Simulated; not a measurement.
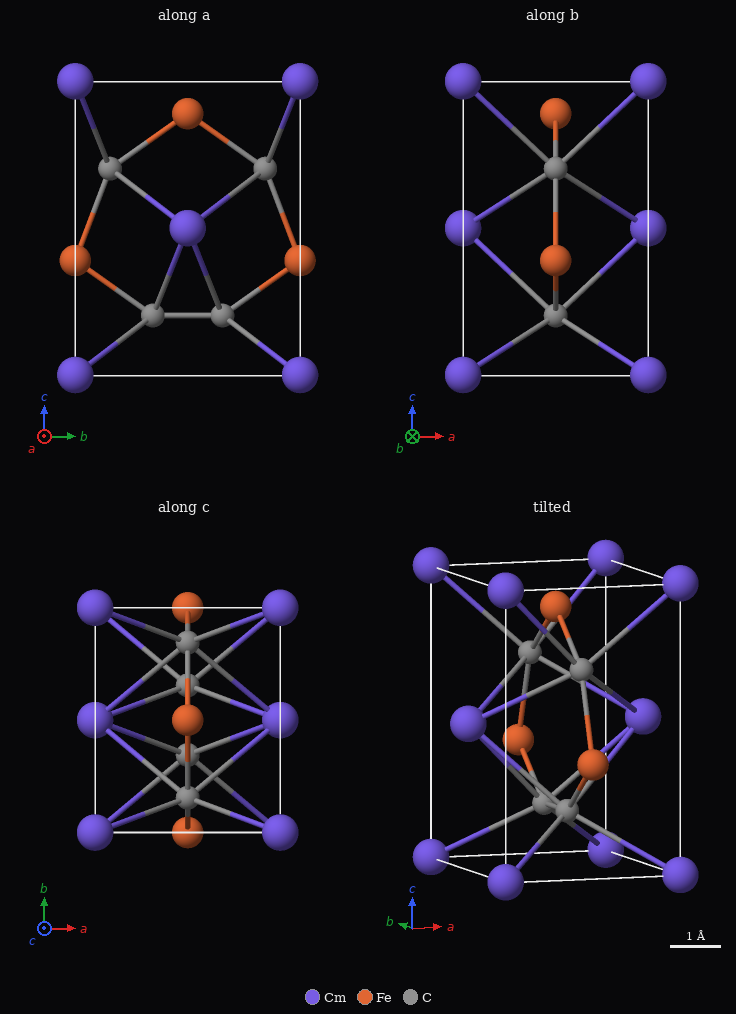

Crystal structure, ball-and-stick style, seen along the a axis, along the b axis, along the c axis and slightly off an axis. The conventional unit cell is drawn as a box.

Lattice parameters: a = 3.707 Å, b = 4.498 Å, c = 5.877 Å, α = 90.00°, β = 90.00°, γ = 90.00°.

**Set out the cell and atoms as a table of Wyckoff sites, with free fractional coordinates to two decimals.**

Space group Amm2 (No. 38).
```csv
atom,site,x,y,z
Cm,2a,0.00,0.50,0.50
Fe,2b,0.50,0.50,0.89
C,4e,0.50,0.35,0.20
```

The cell started as a structure type filled with these elements by a generator (whether the compound takes this form wasn't checked). The cell was then strained or its atoms displaced on purpose. It was set up as input for a calculation with the program.

The PBE+U fixed-volume relaxation behind this (4 atoms in its input) was stopped at its time limit after 89 s of wall time on 2 threads (processor not recorded). The program was a development build.
